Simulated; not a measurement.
# 3 CH4 + 3 C2H6 in a periodic box: molecular dynamics, part 2 of 3

Aim: see how the packed molecules move, order and perhaps react. The start is relaxed first. Runs: 300 steps of 0.5 fs under a Langevin thermostat at 1000 K; 400 steps of 0.5 fs under a Langevin thermostat at 1000 K. The molecules were packed at random to 0.494 g/cm³.

DFT PBE+D3(BJ), plane waves, PAW, scalar-relativistic, no spin polarisation.

## 4. Run 1

300 steps of 0.5 fs under a Langevin thermostat at 1000 K, from the relaxed start.

Input file input.yaml:

```yaml
accuracy: low
crystal:
  lattice:
    - [7.747311, 0.0, 0.0]
    - [0.0, 7.747311, 0.0]
    - [0.0, 0.0, 7.747311]
  atoms:
    - { symbol: C, position: [0.37172723, 0.95995425, 0.21621775] }
    - { symbol: H, position: [0.5096533, 0.93001365, 0.21748355] }
    - { symbol: H, position: [0.33772585, 1.0141326, 0.09060625] }
    - { symbol: H, position: [0.34362149, 1.05370013, 0.31777993] }
    - { symbol: H, position: [0.29748338, 0.84160585, 0.23724339] }
    - { symbol: C, position: [0.60178486, 0.39359648, 0.40231213] }
    - { symbol: H, position: [0.55721684, 0.37761843, 0.53460223] }
    - { symbol: H, position: [0.51059515, 0.4744199, 0.33239617] }
    - { symbol: H, position: [0.61164044, 0.26726669, 0.33954038] }
    - { symbol: H, position: [0.72877016, 0.45453206, 0.40493782] }
    - { symbol: C, position: [0.05776968, 0.77370738, 0.74841776] }
    - { symbol: H, position: [-0.05638283, 0.69849845, 0.71354293] }
    - { symbol: H, position: [0.03516386, 0.84034567, 0.87079517] }
    - { symbol: H, position: [0.08443676, 0.86852502, 0.64728104] }
    - { symbol: H, position: [0.16830464, 0.68726013, 0.76183639] }
    - { symbol: C, position: [0.02527255, 0.36163047, 0.17188892] }
    - { symbol: C, position: [0.00441779, 0.20375372, 0.05614863] }
    - { symbol: H, position: [0.07439699, 0.47293182, 0.09948345] }
    - { symbol: H, position: [-0.09859113, 0.39910648, 0.22806253] }
    - { symbol: H, position: [0.11477489, 0.33636896, 0.27866938] }
    - { symbol: H, position: [-0.04461837, 0.09251476, 0.128909] }
    - { symbol: H, position: [-0.08636574, 0.22885504, -0.04935042] }
    - { symbol: H, position: [0.12780032, 0.1660433, -0.00168852] }
    - { symbol: C, position: [0.61846889, 0.03147793, 0.83472009] }
    - { symbol: C, position: [0.63657456, 0.04034216, 0.63935643] }
    - { symbol: H, position: [0.63394125, 0.15904741, 0.89456334] }
    - { symbol: H, position: [0.49048168, -0.01691528, 0.86936786] }
    - { symbol: H, position: [0.71466193, -0.05512107, 0.89179713] }
    - { symbol: H, position: [0.62325126, -0.08657906, 0.57792506] }
    - { symbol: H, position: [0.53527321, 0.12248432, 0.58577727] }
    - { symbol: H, position: [0.76143193, 0.0959552, 0.60070183] }
    - { symbol: C, position: [0.52124385, 0.57356619, 1.03491677] }
    - { symbol: C, position: [0.52381435, 0.60328365, 0.84082555] }
    - { symbol: H, position: [0.54746065, 0.69291654, 1.10529579] }
    - { symbol: H, position: [0.3951553, 0.52596289, 1.0787349] }
    - { symbol: H, position: [0.61932088, 0.47967375, 1.07353527] }
    - { symbol: H, position: [0.4974342, 0.48320488, 0.77113027] }
    - { symbol: H, position: [0.42687943, 0.69855332, 0.8019339] }
    - { symbol: H, position: [0.6498763, 0.6516058, 0.79902742] }
basis:
  ecutwfc: 420.0
kpoints:
  mp_grid: { grid: [1, 1, 1] }
hamiltonian:
  xc: pbe
  dispersion: d3bj
scf:
  occupations: { method: fermi_dirac, width: 0.05 }
  lower_state_search: "off"
md:
  timestep: 0.5
  n_steps: 300
  ensemble: nvt_langevin
  temperature: 1000.0
  initial_velocities: maxwell_boltzmann
  seed: 308518
  friction: 0.02
```

Launch:

```console
dft run input.yaml --threads 1 --pin off --max-ram 3072MiB --backend cpu --events-out ev --progress --plain --runs-dir out
```

Output, shortened:

```text
Warning: md: disabling space-group detection — thermal motion breaks the input geometry's symmetry, so no spatial operation reduces the k-mesh or symmetrises the density; time reversal is kept, so that k and −k are solved as one point where they differ and the mesh holds both, and exact [...]
Warning: RAYON_NUM_THREADS=1 ignored (pool sized by the plan → 1); use --threads N
[...]
Pseudopotentials: kind: paw
Pseudopotential: C, paw, valence charge 4, recommended cutoff 420 eV (normal), C.paw
Pseudopotential: H, paw, valence charge 1, recommended cutoff 420 eV (normal), H.paw
Functional definition: PBE
[...]
Bands: 72, of which v1, the nominal top of the filled ones, is band 33 counted from 1 (32 counted from 0)
Symmetry: 1 space group operations
k-points: 1
[...]
SCF iter   1: F=—  HF=-2744.457195 eV  |F-HF|=—  |Δ(HF+E_count)|=         —  Δρ=2.64e-3  dr2=6.82e-2  ethr=1.77e-3  ⟨swp⟩=6.0  Hψ=348  notcnv=0  defer=19
[...]
md step     0: t =     0.00 fs  T =   974.4 K  F+E_penalty+E_count = -2744.46227948 eV  E_kin = 4.911880 eV  (8 SCF iters)
[...]
md step     2: t =     1.00 fs  T =   906.1 K  F+E_penalty+E_count = -2743.98866324 eV  E_kin = 4.567940 eV  (7 SCF iters, 3 dispersion substeps)
[...]
md step     3: t =     1.50 fs  T =   785.4 K  F+E_penalty+E_count = -2743.51416550 eV  E_kin = 3.959387 eV  (7 SCF iters, 3 dispersion substeps)
```

## 5. The output, continued: dynamics from the start

The log, continued, shortened:

```text
md step     4: t =     2.00 fs  T =   698.7 K  F+E_penalty+E_count = -2743.02434367 eV  E_kin = 3.522386 eV  (7 SCF iters, 3 dispersion substeps)
[...]
md step    18: t =     9.00 fs  T =   565.6 K  F+E_penalty+E_count = -2742.34885748 eV  E_kin = 2.851353 eV  (5 SCF iters, 3 dispersion substeps)
[...]
md step    32: t =    16.00 fs  T =   621.9 K  F+E_penalty+E_count = -2742.37667999 eV  E_kin = 3.135298 eV  (6 SCF iters, 3 dispersion substeps)
[...]
  atom   3  H      0.41934593     1.52487664     1.16926587
  atom   4  H      0.00327755    -0.61215434     0.77502165
  atom   5  H      0.72883977     0.50996481     0.88669188
  atom   6  C      2.10096483    -0.53506308    -0.72282283
  atom   7  H     -0.08226128     0.28112649    -1.73104458
  atom   8  H     -0.33364506     1.23299518    -0.38800097
[...]
--- MD trajectory: 300 steps, t = 0.0 → 150.0 fs ---
  final state: T = 1180.6 K   F+E_penalty+E_count = -2741.34828136 eV   E_kin = 5.951663 eV
```

It took 11 min on 1 thread of Arm Neoverse V1, shared host; peak memory 0.42 GiB.

## 6. What the atoms did

The trajectory, every 16 steps (energies from step 0); msd is the mean square displacement from the start, the centre of mass held:

| time (fs) | T (K) | potential energy change (meV/atom) | msd H (Å²) | msd C (Å²) |
| --- | --- | --- | --- | --- |
| 0.0 | 974 | 0.0 | 0.000 | 0.000 |
| 8.0 | 504 | 64.2 | 0.059 | 0.005 |
| 16.0 | 622 | 53.5 | 0.166 | 0.019 |
| 24.0 | 670 | 54.3 | 0.314 | 0.040 |
| 32.0 | 761 | 60.2 | 0.472 | 0.062 |
| 40.0 | 706 | 81.8 | 0.608 | 0.084 |
| 48.0 | 799 | 75.6 | 0.747 | 0.105 |
| 56.0 | 834 | 71.0 | 0.901 | 0.130 |
| 64.0 | 723 | 71.1 | 1.034 | 0.166 |
| 72.0 | 828 | 80.3 | 1.152 | 0.181 |
| 80.0 | 799 | 73.3 | 1.322 | 0.193 |
| 88.0 | 906 | 63.1 | 1.409 | 0.215 |
| 96.0 | 795 | 84.0 | 1.507 | 0.233 |
| 104.0 | 814 | 92.5 | 1.673 | 0.223 |
| 112.0 | 922 | 78.5 | 1.733 | 0.221 |
| 120.0 | 736 | 103.1 | 1.758 | 0.243 |
| 128.0 | 928 | 85.4 | 1.788 | 0.225 |
| 136.0 | 991 | 93.3 | 1.847 | 0.203 |
| 144.0 | 1074 | 102.8 | 1.890 | 0.224 |
| 150.0 | 1181 | 79.8 | 1.895 | 0.235 |

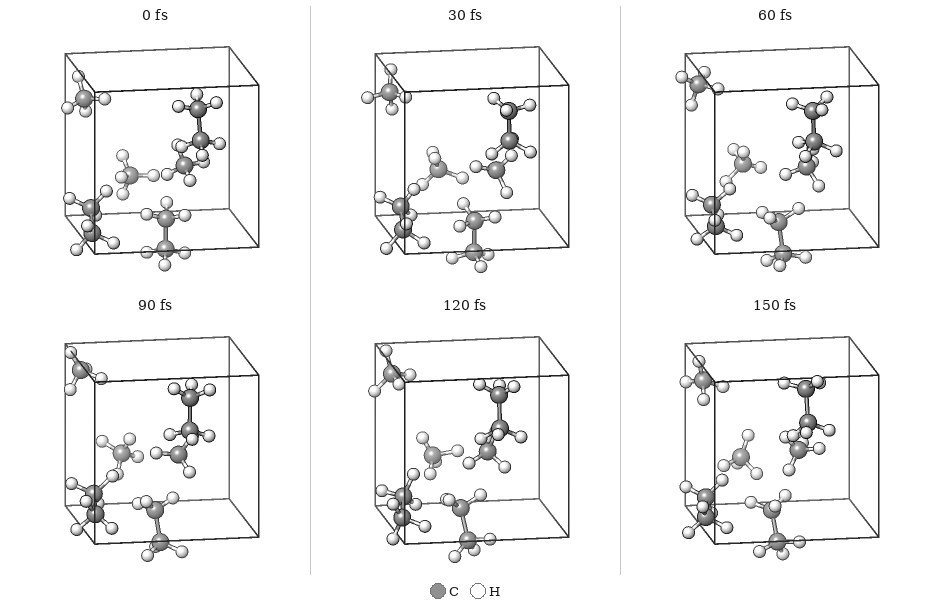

Six frames of the run, seen slightly off an axis. Each atom of the cell is drawn once. Atoms are followed across the cell's faces. Sticks are the contacts of the first frame, kept unless stretched by 40 %.

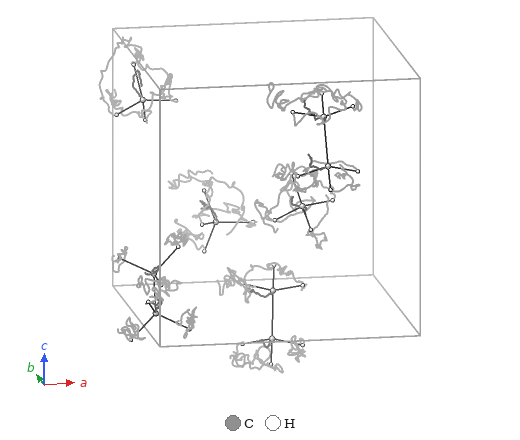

The track of every atom over the whole run, drawn from its starting place (pale balls).

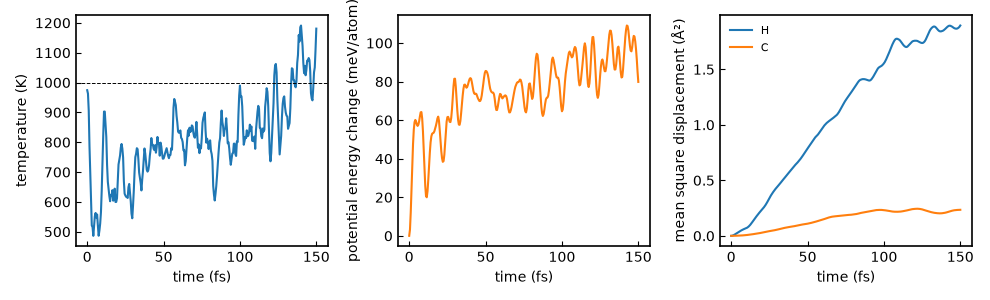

Traces against time; each panel has its own scale. The dashed line is the set temperature.

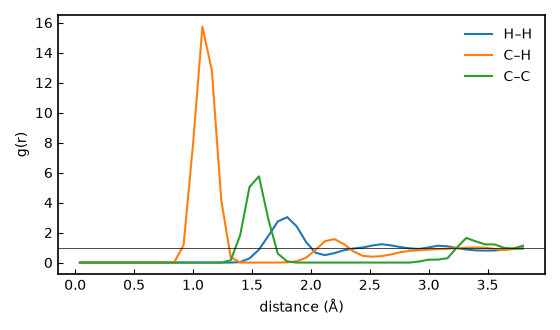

Pair distribution functions over the second half of the run, in bins of 0.08 Å, lightly smoothed, out to 3.9 Å.

First peaks of g(r) (not always the tallest), and, where a minimum follows, the mean number of second-named atoms round a first-named one up to the next minimum:

| pair | peak (Å) | height | minimum (Å) | neighbours |
| --- | --- | --- | --- | --- |
| H–H | 1.80 | 3.0 | 2.12 | 2.8 |
| C–H | 1.08 | 15.7 | 1.48 | 3.3 |
| C–C | 1.56 | 5.7 | 1.88 | 0.7 |

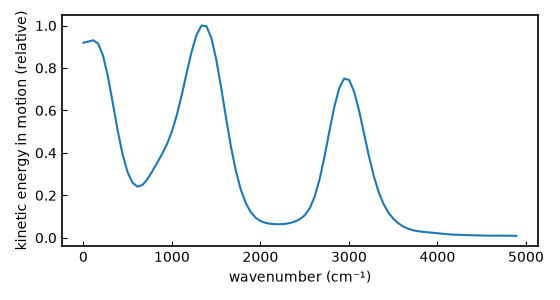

Power spectrum of the mass-weighted velocities; a run of 150 fs resolves no finer than about 440 cm⁻¹.

Maxima of the velocity power spectrum (cm⁻¹, relative height; resolution about 440 cm⁻¹): 1330 (100), 2950 (75).

## 7. Frames from the trajectory

Positions (Å) and forces (eV/Å):

```xyz
39
Lattice="7.747 0.000 0.000 0.000 7.747 0.000 0.000 0.000 7.747" Properties=species:S:1:pos:R:3:forces:R:3 pbc="T T T" time_fs=75.0 T=814 dE=2.7304
C     2.460    7.694    2.264    4.018   -5.071    0.118
H     3.638    7.799    1.956   -2.967    0.806    0.600
H     1.996    7.053    1.450    0.267    0.968    0.842
H     1.834    8.421    2.684   -0.309    1.564    0.172
H     2.653    6.903    3.152   -0.717    1.376   -1.649
C     4.578    3.046    3.122   -0.562   -1.407    2.082
H     3.470    2.970    3.175    0.372   -0.554   -0.214
H     4.669    4.088    2.914    0.960    0.779   -0.449
H     5.028    2.295    2.426   -0.417    0.889    0.283
H     4.924    2.797    4.204   -0.275    0.697   -1.770
C     0.328    6.426    6.494   -2.009   -2.520    0.225
H    -0.314    6.133    7.367    0.362   -0.286   -0.498
H     0.527    7.402    6.754    0.838    2.375   -0.103
H    -0.352    6.340    5.604    0.933    0.041    0.463
H     1.221    5.791    6.505   -0.137    0.088   -0.363
C     0.333    2.643    1.592   -3.202   -1.800   -0.770
C     0.039    1.216    0.932    1.647    0.324   -0.850
H     0.652    3.356    0.847    0.112    0.478   -0.060
H    -0.640    2.922    2.102    0.881    0.293   -0.758
H     0.993    2.528    2.408    1.325   -0.045    0.720
H    -0.017    0.457    1.714   -0.480   -0.101    0.072
H    -0.783    1.079    0.196   -0.101    0.697    0.753
H     0.919    0.850    0.303   -0.619    0.779    0.871
C     4.514    0.307    6.532   -1.129   -2.429   -1.312
C     4.502    0.322    4.973   -1.455    0.879   -0.887
H     3.463    0.140    6.818    0.048    0.699    0.430
H     4.969   -0.631    6.938    0.196    0.508   -0.485
H     5.002    1.123    7.004    0.175    1.101    0.373
H     5.487    0.632    4.571   -0.047   -1.013   -0.115
H     3.965   -0.609    4.499    1.632    1.272    0.931
H     3.866    1.182    4.485    0.648   -1.384    1.468
C     3.562    4.423    7.972   -0.359   -0.740   -0.429
C     3.797    4.268    6.380   -2.240   -1.127    2.100
H     2.944    5.329    8.333    0.757   -1.341   -0.719
H     2.992    3.417    8.215    1.187    2.013    0.276
H     4.591    4.476    8.498   -1.631   -0.238   -0.702
H     3.175    3.429    5.978    0.653    0.179    0.445
H     3.556    5.035    5.715   -0.587    2.054   -0.628
H     4.808    4.101    6.242    2.231   -0.803   -0.462
39
Lattice="7.747 0.000 0.000 0.000 7.747 0.000 0.000 0.000 7.747" Properties=species:S:1:pos:R:3:forces:R:3 pbc="T T T" time_fs=150.0 T=1181 dE=3.1140
C     2.486    7.635    2.048   -0.494   -0.233   -3.167
H     2.504    8.653    1.522   -0.607   -1.281    0.596
H     1.561    6.994    1.833    0.419    1.525    1.169
H     2.860    7.819    3.032    0.003   -0.612    0.775
H     3.117    7.006    1.380    0.729    0.510    0.887
C     4.448    3.442    3.300    2.101   -0.535   -0.723
H     3.935    3.087    2.450   -0.082    0.281   -1.731
H     4.813    4.435    3.390   -0.334    1.233   -0.388
H     5.317    2.833    3.479    0.589   -0.671   -0.086
H     3.787    3.164    4.007   -2.232   -0.390    3.154
C     0.484    6.462    6.086    0.231   -0.870   -1.078
H     0.213    6.039    7.105    1.226    0.804   -0.885
H     1.482    6.779    5.665   -0.222   -0.127    1.798
H    -0.173    7.295    5.839   -0.445   -0.103   -0.052
H     0.357    5.622    5.367   -0.787    0.226    0.202
C    -0.039    2.849    1.371    0.706   -1.074   -2.445
C    -0.330    1.258    0.814    0.400    1.244    1.402
H     0.351    3.517    0.438   -0.754   -1.637    1.889
H    -0.878    3.397    1.774   -0.725   -0.181    0.057
H     0.742    2.888    2.146    0.059   -0.283   -0.241
H    -0.630    0.396    1.519    0.659    1.609   -0.122
H    -1.151    1.215    0.109    0.005    0.501   -0.458
H     0.611    0.956    0.333   -0.307   -0.035   -0.053
C     4.267    0.503    6.923    1.607   -1.879   -1.855
C     4.279   -0.005    5.426    1.583    0.545    0.625
H     3.322    0.973    7.131   -0.508   -0.319    0.699
H     4.636   -0.433    7.486   -1.014    1.620   -0.042
H     5.055    1.276    6.997   -0.411   -0.272    0.084
H     5.293    0.085    5.000   -0.021    0.058    0.125
H     4.009   -1.010    5.203   -0.282   -1.489    0.725
H     3.658    0.468    4.721   -1.016    1.601   -0.583
C     3.346    4.325    8.013   -0.071    2.945   -0.049
C     3.522    3.827    6.610    1.587    0.342   -0.908
H     2.476    4.944    8.271   -0.621   -0.571   -0.478
H     3.331    3.385    8.422   -0.445   -1.922    2.476
H     4.097    4.976    8.522    0.501   -0.799   -0.795
H     2.581    3.296    6.304    1.011    0.151   -0.112
H     3.905    4.520    5.841   -0.833    0.306    0.034
H     4.451    3.191    6.707   -1.205   -0.217   -0.445
```

On run 1: Against a set 1000 K the second half averages 888 K, going from 814 to 1181 K over that half. Over the second half H atoms stand 1.3 Å (root mean square) from where they began, and the farthest move is 2.4 Å.

(Continued in part 3 of 3.)
